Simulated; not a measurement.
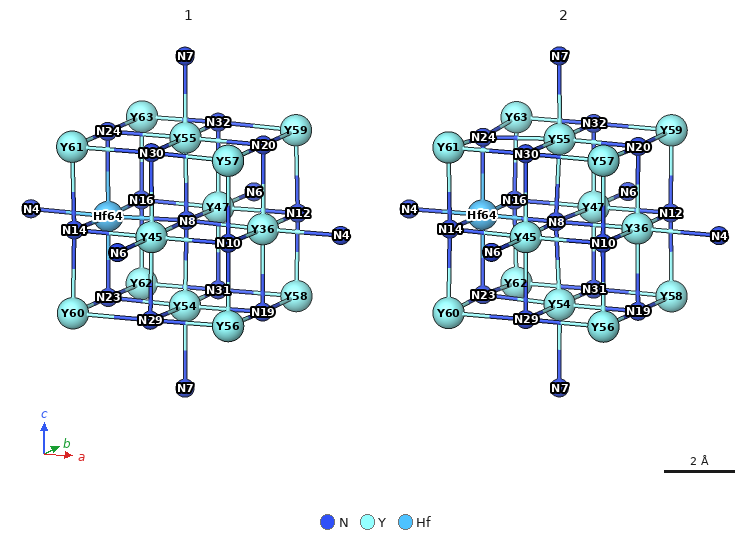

Two geometries of a defect cell of composition N$_{32}$Y$_{31}$Hf (cell charge −1), drawn at one scale. One is the start of a relaxation, the other its converged end. A ball-and-stick model of the atoms within 5.0 Å of the atom that moves most (axes of the cell of the calculation (origin shifted)), seen slightly off an axis.

Method: DFT, PBEsol, PAW, plane waves. Settings: plane-wave cutoff 420 eV; k-point mesh 1 × 1 × 1; mesh shifted by (0.25, 0.25, 0.25); collinear spin; atoms relaxed in a fixed cell; force threshold 0.03 eV/Å; at most 80 steps.

### Which one is relaxed?

Structure 2 is the relaxed one. The largest moves, 0.17 Å, are those of N8 and N24. N8 goes roughly along [−3 −1 −1]. Largest moves by element: N 0.17 Å, Y 0.06 Å, Hf 0.05 Å. The cell stays as it was. Among the contacts that change: N24–Hf64 2.479 → 2.268 Å, N14–Hf64 2.428 → 2.272 Å, N8–Hf64 2.439 → 2.293 Å, N8–Y36 2.416 → 2.560 Å. Among the angles between lasting bonds that change: N8–Y47–N16 92.3° → 84.7°, N8–Y45–N14 89.8° → 83.6°, Y54–N8–Hf64 88.0° → 93.3°. After 8 geometry steps the energy has fallen by 0.986 eV per cell of the calculation. Largest force component: 1.5 eV/Å at the start, 0.03 eV/Å at the end. The program noted that the starting moments weren't kept. The run took 15 s on 1 × NVIDIA GB200 with 8 threads of Arm Neoverse-V2, peak memory 2 GiB.

Limits of the set-up: the cell is charged, on a uniform background, and energies carry no finite-size correction.
